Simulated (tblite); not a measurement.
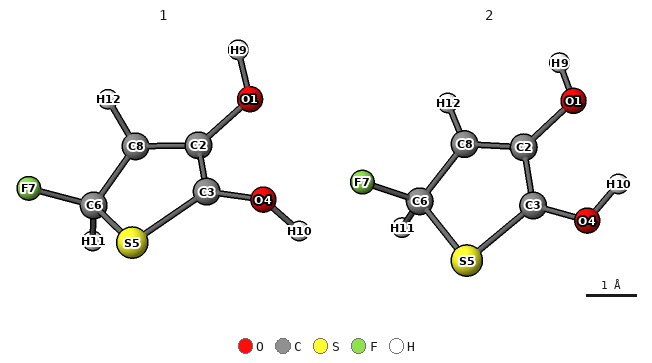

Two geometries of C4H4FO2S (multiplicity 2), drawn at one scale. One is the start of a relaxation, the other its converged end. The picture is a ball-and-stick view, seen at a tilt.

All numbers below come from GFN2-xTB geometry optimisation, gas phase (tblite). 

### Which of the two is the end point?

Structure 2 is the relaxed one. Over 94 geometry steps the energy falls by 134.7 kJ/mol. The atom that moves furthest after the best rigid fit is H10 (0.96 Å). Largest moves by element: H 0.96 Å, S 0.52 Å, F 0.48 Å, O 0.44 Å, C 0.29 Å. Some distances before and after: C3–S5 1.813 → 1.734 Å, C2–C3 1.333 → 1.399 Å, O1–H9 1.023 → 0.963 Å, C2–C8 1.423 → 1.370 Å. Among the angles between lasting bonds that change: C2–C8–H12 111.0° → 125.8°, C3–O4–H10 119.8° → 108.0°, C2–O1–H9 118.9° → 109.1°. Among other motions, torsion angles change about C3–O4 by about 90°, O1–C2 by about 40°.

Time and hardware: the GFN2-xTB geometry optimisation behind this (12 atoms in its input) took 0.58 s on one thread of Arm Neoverse V1, with a peak memory of 0.18 GiB. The host was shared with other jobs, which can slow a run.
